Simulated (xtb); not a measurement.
Run report: SiH4, energy and gradient calculation

System: SiH4, SMILES [SiH4].
Method: GFN-FF (xtb 6.7.1).

The geometry comes from this level: PBE0-D4/def2-TZVP.

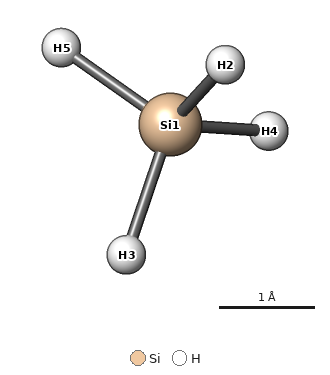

The structure (ball-and-stick view, seen at a tilt; atoms are numbered from 1 in the order of the input). Bond lengths as drawn: H–Si 1.48 Å.

### Input file (geom.xyz)
```
5

Si     0.000000     0.000000    -0.000100
H      0.967600    -0.688400     0.890900
H     -1.331000     0.044900     0.656000
H     -0.105100    -0.740300    -1.282600
H      0.468500     1.383800    -0.264200
```

Run on 1 thread of AMD EPYC (Zen 3), 360 GiB of memory available, shared host.

Launch command:
```bash
xtb geom.xyz --grad --gfnff --parallel 1 > geom.out
```

### The program's output
```
* xtb version 6.7.1
   ID    Z sym.   atoms
    1   14 Si     1
    2    1 H      2-5

           -------------------------------------------------
          |                Calculation Setup                |
           -------------------------------------------------

          program call               : xtb geom.xyz --grad --gfnff --parallel 1
          coordinate file            : geom.xyz
          omp threads                :                     1

          ==================== Thresholds ====================
          CN  :   150.00000
          rep :   500.00000
          disp:  2500.00000
          HB1 :   250.00000
          HB2 :   450.00000

          Pauling EN used:
          Z : 1  EN :  2.20
          Z :14  EN :  1.90
          electric field strengths (au): 0.000

           -------------------------------------------------
          |           Force Field Initialization            |
           -------------------------------------------------

          distances ...
          ----------------------------------------
          generating topology and atomic info file ...
          pair mat ...
          computing topology distances matrix with Floyd-Warshall algo ...
          making topology EEQ charges ...
          #fragments for EEQ constrain: 1
          ----------------------------------------
          generating topology and atomic info file ...
          pair mat ...
          computing topology distances matrix with Floyd-Warshall algo ...
          making topology EEQ charges ...
          #fragments for EEQ constrain: 1
          rings ...
          # BATM   0
          # H in HB   4

  atom   neighbors  erfCN metchar sp-hybrid imet pi  qest     coordinates
    1  Si      4    3.43   0.05         3    0    0   0.020    0.000000    0.000000   -0.000189
    2  H       1    0.95   0.01         0    0    0  -0.005    1.828499   -1.300887    1.683557
    3  H       1    0.95   0.01         0    0    0  -0.005   -2.515225    0.084849    1.239660
    4  H       1    0.95   0.01         0    0    0  -0.005   -0.198610   -1.398964   -2.423763
    5  H       1    0.95   0.01         0    0    0  -0.005    0.885337    2.615003   -0.499266

          #atoms :   5
          #bonds :   4
          #angl  :   6
          #tors  :   0
          #nmol  :   1
          #optfrag :   1
           -------------------------------------------------
          |                   G F N - F F                   |
          |          A general generic force-field          |
          |                  Version 1.0.3                  |
           -------------------------------------------------
          Number of HB bonds (bound hydrogen)     0
          Number of HB bonds (unbound hydrogen)   0
          Number of XB bonds                      0

 E+G (total)                   0 d,  0 h,  0 min,  0.000 sec
 distance/D3 list               ...        0 min,  0.000 sec (  1.979%)
 non bonded repulsion           ...        0 min,  0.000 sec ( 16.329%)
 dCN                            ...        0 min,  0.000 sec (  3.037%)
 EEQ energy and q               ...        0 min,  0.000 sec (  9.722%)
 D3                             ...        0 min,  0.000 sec ( 10.169%)
 EEQ gradient                   ...        0 min,  0.000 sec (  9.159%)
 bonds                          ...        0 min,  0.000 sec (  9.096%)
 bend and torsion               ...        0 min,  0.000 sec (  6.486%)
 bonded ATM                     ...        0 min,  0.000 sec (  1.485%)
 HB/XB (incl list setup)        ...        0 min,  0.000 sec ( 12.817%)

         :::::::::::::::::::::::::::::::::::::::::::::::::::::
         ::                     SUMMARY                     ::
         :::::::::::::::::::::::::::::::::::::::::::::::::::::
         :: total energy              -0.429831701063 Eh    ::
         :: gradient norm              0.010305350247 Eh/a0 ::
         ::.................................................::
         :: bond energy               -0.458600452237 Eh    ::
         :: angle energy               0.019071446448 Eh    ::
         :: torsion energy             0.000000000000 Eh    ::
         :: repulsion energy           0.010701821840 Eh    ::
         :: electrostat energy        -0.000017594031 Eh    ::
         :: dispersion energy         -0.000986923082 Eh    ::
         :: HB energy                  0.000000000000 Eh    ::
         :: XB energy                  0.000000000000 Eh    ::
         :: bonded atm energy          0.000000000000 Eh    ::
         :: external energy            0.000000000000 Eh    ::
         :: add. restraining           0.000000000000 Eh    ::
         :: total charge               0.000000000000 e     ::
         :::::::::::::::::::::::::::::::::::::::::::::::::::::

           -------------------------------------------------
          |                Property Printout                |
           -------------------------------------------------

molecular dipole:
                 x           y           z       tot (Debye)
 q only:        0.000       0.000      -0.000       0.000

           -------------------------------------------------
          | TOTAL ENERGY               -0.429831701063 Eh   |
          | GRADIENT NORM               0.010305350247 Eh/α |
           -------------------------------------------------
########################################################################
[WARNING] Runtime exception occurred
-1- gfnff_setup: Could not read topology file.
########################################################################

------------------------------------------------------------------------
------------------------------------------------------------------------
 total:
 *  cpu-time:     0 d,  0 h,  0 min,  0.005 sec
 * ratio c/w:     1.000 speedup
 SCF:
 *  cpu-time:     0 d,  0 h,  0 min,  0.001 sec
 * ratio c/w:     1.001 speedup
```

### Standard error
```
normal termination of xtb
```

### Summary

- outcome: converged
- total energy: −0.429832 hartree
- dispersion energy: −0.000987 hartree
- largest force: 0.266 eV/Å
- dipole moment: 0.00 D
- peak memory: 0.065 GiB
